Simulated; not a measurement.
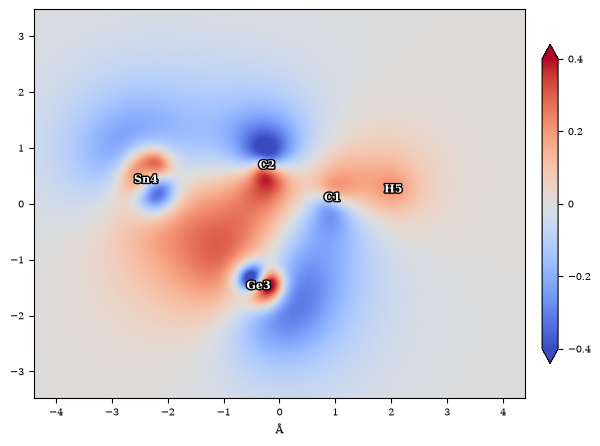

Figure 1: C2HGeSn (SMILES [CH]1=[C]2[Sn]=[Ge]12) (doublet). The HOMO−1 (α) on the molecular plane (values in Å⁻³ᐟ²; the overall sign is arbitrary).

Geometry: PBE-D3(BJ)/def2-SVP; core potentials replace the inner electrons of Sn.

Level of theory: isolated molecule in a Gaussian basis; Kohn-Sham density functional theory, functional PBE0.

```json
{"atom": "C", "x (Å)": "-1.2661", "y (Å)": "-0.3081", "z (Å)": "-0.2554"}
{"atom": "C", "x (Å)": "-0.1911", "y (Å)": "-0.0106", "z (Å)": "0.4281"}
{"atom": "Ge", "x (Å)": "-0.7377", "y (Å)": "1.5552", "z (Å)": "-0.9583"}
{"atom": "Sn", "x (Å)": "1.3870", "y (Å)": "1.4487", "z (Å)": "0.8126"}
{"atom": "H", "x (Å)": "-2.0476", "y (Å)": "-1.0558", "z (Å)": "-0.4307"}
```

> Describe this orbital and give its energy.

By Hirshfeld shares it lies mainly on Ge3 (about 40 %), Sn4 (about 30 %), C2 (about 15 %) and C1 (about 10 %); it is symmetric in the molecular plane (an in-plane orbital: σ, lone-pair or in-plane π type). Its energy is −6.27 eV.

The run behind this (5 atoms in its input) needed 15 s on 2 threads of Arm Neoverse V2. The command was `dft run input.yaml --threads 2 --pin off --max-ram 4350MiB --events-out events.jsonl --progress --plain --runs-dir runs`. The host was shared, so the time is rough. The program was a development build.
